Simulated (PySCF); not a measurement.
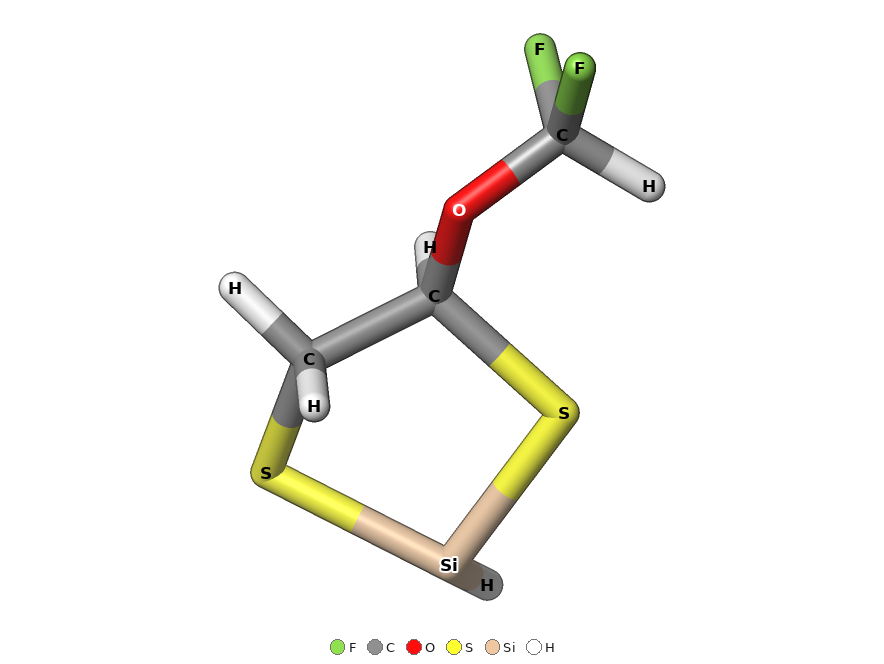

State: neutral, doublet. The geometry was computed by an optimisation with GFN2-xTB. No frequency run is at hand to confirm it as a minimum. Properties computed with UKS B3LYP, pcH-1 on C F H O S Si, non-relativistic (PySCF 2.14.0).

### What is the ⟨S²⟩ of the determinant?

0.752.

### Estimate the isotropic g value.

2.00837.

The geometry is semi-empirical. Around Si such bond lengths and angles can be off by a tenth of an ångström or more and by several degrees, and values that hang on the shape move with them.

Cost: the PySCF run behind this (14 atoms in its input) needed 2.4 min on one thread of Arm Neoverse V1, with a peak memory of 1.2 GiB. The host was shared, so the time is rough.
